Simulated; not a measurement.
# Simulated scanning tunnelling microscopy of Rh(310)

Constant-current images of Rh(310), simulated with PBE-D3(BJ), 16 × 10 k-points in the plane, at a sample bias of −0.4 V and +0.4 V. Heights count from the topmost atom.

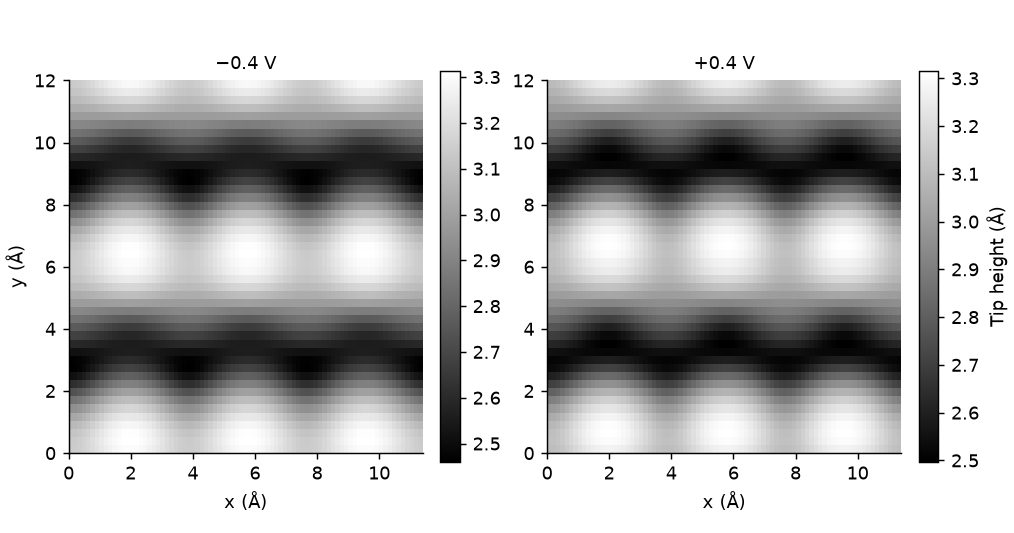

At −0.4 V, where electrons tunnel out of filled states of the sample, the tip stands highest 0.3 Å beside a Rh atom of the outermost layer, and its height varies by 0.85 Å. At +0.4 V, where electrons tunnel into empty states of the sample, the tip stands highest over a Rh atom of the outermost layer, and its height varies by 0.82 Å. The images rest on the density of states at the tip's centre (Tersoff–Hamann), without a real tip's shape or forces.

The run (SCF and DOS, PBE-D3(BJ), Rh, 15 atoms, k-mesh 16×10×1, cutoff 420 eV) took 3.9 min on 4 threads of AMD EPYC 7B13 (Zen 3), shared host.
